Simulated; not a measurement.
# Gap against volume in antifluorite-type Li2S, displaced supercell (96 atoms)

The cell holds 96 atoms: 32 S and 64 Li. Its edges and angles: a = 11.417 Å, b = 11.417 Å, c = 11.417 Å, α = 90.0°, β = 90.0°, γ = 90.0°. It derives from Li2S (antifluorite-type), repeated 2×2×2. The starting structure: Antifluorite-type Li2S (a = 5.71 Å), 2 x 2 x 2 conventional cells; every coordinate displaced by a Gaussian of 0.09 Å.

Calculated with an electronic-structure code: Kohn-Sham DFT, PBE, PAW (set soft_2), plane waves; cutoff 420 eV, Γ point, fermi-dirac smearing of 0.05 eV. The relaxed cell was scaled evenly and the atoms were relaxed at each volume. The gap is that between the highest filled and the lowest empty Kohn-Sham level on the run's k-points.

| volume (Å³/atom) | gap (eV) |
| --- | --- |
| 13.952 | 3.305 |
| 14.572 | ? |
| 15.037 | 3.370 |
| 15.502 | 3.391 |
| 15.967 | 3.408 |
| 16.432 | 3.422 |

Task: Fit a straight line in ln V to the rows given and interpolate to the withheld row.

Worked fit:

A volume deformation potential makes the spacing linear in u = ln(V/V0), with V0 = 15.502 Å³ the relaxed volume; v is the spacing.

```
u = ln(V/V0)  v (eV)
   -0.105360  3.3052
  -0.0304587  3.3702
           0  3.3908
   0.0295594  3.4079
   0.0582686  3.4216
```

With n = 5: mean u = -0.00959822, mean v = 3.37914, Σ(u − ū)² = 0.015837, Σ(u − ū)(v − v̄) = 0.011387. Slope b = 0.011387 / 0.015837 = 0.71901; intercept a = v̄ − b ū = 3.3860.

At the withheld volume u = -0.06188, and v = a + b u.

Prediction at 14.572: 3.342 eV. The run gave 3.345 eV, so the fit is low by 0.0038 eV (0.12 % of the value).

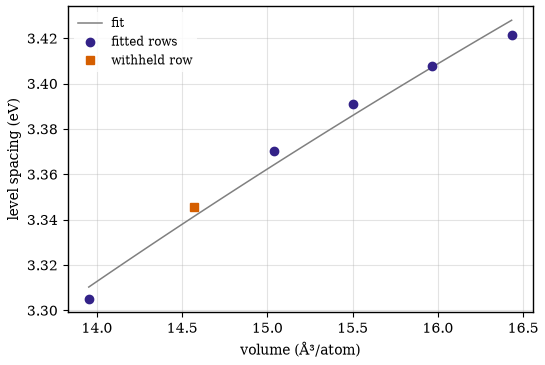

The fit, the rows that it rests on and the withheld row.

The slope, +0.72 eV, says that the spacing widens on expansion. Among the rows given, the largest miss of the fit is at 16.432, by 0.0063 eV (5.4 % of the range of the table).

Limits: The table spans 16 % in volume, wide for a linear law. Semilocal functionals tend to put gaps under measured ones. Only the Γ point is sampled. The mesh needn't hold the band edges.

Measured cost of this study's runs, whether or not they are used above (PBE, Li2S, 96 atoms, k-mesh 1×1×1, cutoff 420 eV), all on 4 threads of Intel Xeon 6975P-C (Granite Rapids), shared host:

| run | runs | wall time |
| --- | --- | --- |
| SCF and DOS | 1 | 8 s |
| relaxation of atoms | 5 | 9.3 to 12 s each |

[Logs are printed without paths, hosts, clocks, repeated set-up lines and the standing remarks that a program may print on its own settings, such as how far it seeks lower states.]

[Hosts, paths, dates, database ids (printed as entryN), source tags and the programs' standing remarks are cut or masked in the printed files.]
